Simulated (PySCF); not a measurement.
NMR shielding calculation of C4H3F3S

The run: NMR shielding calculation of C4H3F3S, SMILES FC(F)(F)SC1=CC1. Method and program: GIAO PBE0/def2-SVP NMR shielding, non-relativistic, IEF-PCM water (PySCF 2.14.0).

The geometry comes from this level: GFN2-xTB. It belongs to a series of runs on one base structure; here: solvent water; PBE0/def2-SVP. Figures and captions count atoms from 1; the log counts them from 0 in places.

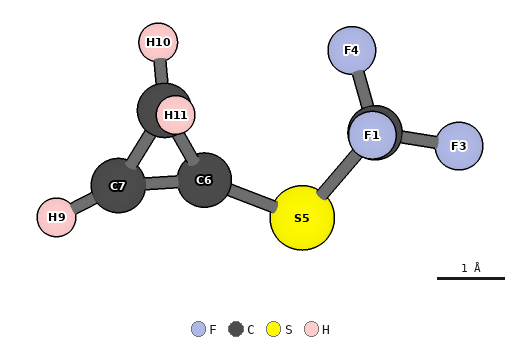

Figure 1. The structure as given in the input (ball-and-stick view, seen at a tilt; atoms are numbered from 1 in the order of the input).

### The input
```
{"job": {"kind": "nmr", "xc": "PBE0", "basis": "def2-SVP", "solvent": "water", "pop": true}, "charge": 0, "multiplicity": 1}
F      1.716835     0.551767     1.132963
C      1.869055    -0.362150     0.175575
F      3.060178    -0.926322     0.334218
F      1.874191     0.285567    -0.988707
S      0.554337    -1.645671     0.240080
C     -0.771698    -0.578193     0.011880
C     -2.047546    -0.350526    -0.110137
C     -1.152379     0.860159    -0.186915
H     -3.046568    -0.703053    -0.143984
H     -0.958002     1.328987    -1.145312
H     -1.092979     1.542104     0.654376
```

The first line tells a small driver script what to run in PySCF; the rest is the geometry in Å.

Machine: 1 CPU thread, shared host.

Run as:
```bash
OMP_NUM_THREADS=1 python <driver script> task.json out
```

### Output
```
coarse grid: 11088 points
cycle   1  E = -850.5238599069  dE =  1.470e+00  |g| = 9.423e-01  |ddm| = 3.726e+00
cycle   2  E = -850.3151701632  dE =  2.087e-01  |g| = 1.464e+00  |ddm| = 1.717e+00
cycle   3  E = -850.6937308778  dE = -3.786e-01  |g| = 5.250e-02  |ddm| = 1.065e+00
cycle   4  E = -850.6936024579  dE =  1.284e-04  |g| = 5.794e-02  |ddm| = 1.024e-01
cycle   5  E = -850.6944307451  dE = -8.283e-04  |g| = 8.212e-03  |ddm| = 5.578e-02
cycle   6  E = -850.6944453682  dE = -1.462e-05  |g| = 2.573e-03  |ddm| = 9.244e-03
cycle   7  E = -850.6944469233  dE = -1.555e-06  |g| = 4.332e-04  |ddm| = 2.665e-03
final grid: 107512 points
cycle   8  E = -850.7909832927  dE = -2.582e-05  |g| = 7.984e-03  |ddm| = 2.790e-02
cycle   9  E = -850.7909750000  dE =  8.293e-06  |g| = 1.006e-02  |ddm| = 1.830e-02
cycle  10  E = -850.7909990305  dE = -2.403e-05  |g| = 4.270e-04  |ddm| = 1.005e-02
cycle  11  E = -850.7909990596  dE = -2.911e-08  |g| = 2.168e-04  |ddm| = 5.421e-04
cycle  12  E = -850.7909990692  dE = -9.516e-09  |g| = 4.005e-05  |ddm| = 2.011e-04
cycle  13  E = -850.7909990694  dE = -2.910e-10  |g| = 2.384e-05  |ddm| = 6.557e-05
```

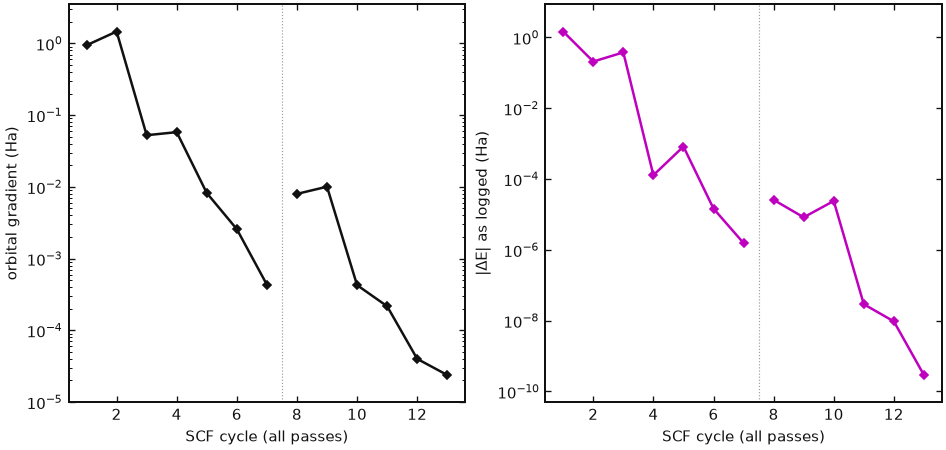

Figure 2. Convergence of the self-consistent field: orbital gradient and size of the energy change against the SCF cycle. The dotted line marks the change from a coarse to the final integration grid. The first 7 cycles use a coarse grid, the final grid takes over at cycle 8, and the field converges after 13 cycles in all.

```
converged SCF energy = -850.7909990694

GIAO shielding tensors (ppm)
atom      isotropic    diamagn.    paramagn.     s11        s22        s33       span
  0 F      244.126     473.797    -229.671    185.637    216.710    330.032    144.395
  1 C       56.222     243.933    -187.710     45.098     57.376     66.193     21.096
  2 F      261.304     464.339    -203.035    200.898    248.077    334.937    134.039
  3 F      243.947     473.734    -229.787    185.447    216.362    330.033    144.586
  4 S      442.207    1053.271    -611.064    325.086    415.973    585.562    260.476
  5 C       81.609     264.128    -182.518    -50.456    127.223    168.061    218.517
  6 C       94.776     253.308    -158.533    -30.264    125.163    189.427    219.691
  7 C      183.388     248.798     -65.410    139.410    167.612    243.140    103.730
  8 H       24.625      32.622      -7.997     20.443     24.310     29.123      8.680
  9 H       30.345      30.926      -0.582     25.689     27.111     38.233     12.544
 10 H       30.347      30.915      -0.568     25.696     27.095     38.250     12.554
```

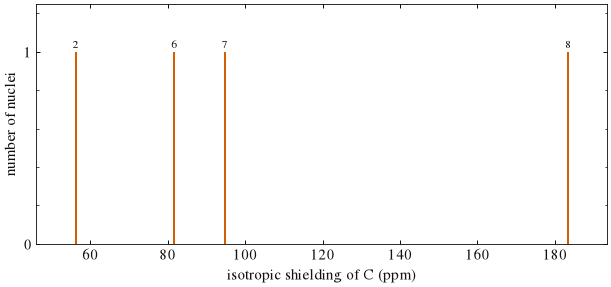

Figure 3. Isotropic shieldings of the carbon nuclei in this fixed geometry, labelled by atom number; shielding grows to the right, so chemical shift grows to the left. The least shielded is C2 (56.2 ppm), the most shielded C8 (183.4 ppm).

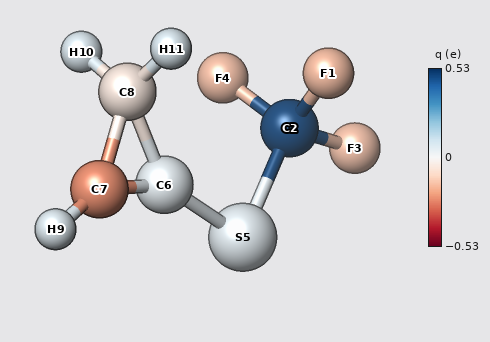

Figure 4. Mulliken charges, as the colour of each atom (ball-and-stick view, seen at a tilt; atoms are numbered from 1 in the order of the input; Mulliken charges depend strongly on the basis). By element: F −0.17, C −0.24 to +0.50, S +0.05 and H +0.06 to +0.07 e.

### Results in brief

| quantity | value |
| --- | --- |
| outcome | converged |
| total energy | −850.790999 hartree |
| HOMO | −6.76 eV |
| LUMO | 0.07 eV |
| dipole moment | 1.59 D |
| isotropic shielding, F | 243.9 to 261.3 ppm |
| isotropic shielding, C | 56.2 to 183.4 ppm |
| isotropic shielding, S | 442.2 ppm |
| isotropic shielding, H | 24.6 to 30.3 ppm |
| wall time | 12 s |
| peak memory | 0.72 GiB |

### Notes

Settings chosen away from the usual ones: solvent water; PBE0/def2-SVP.

Hardware used: one thread of Arm Neoverse V1. The machine was shared with other jobs.
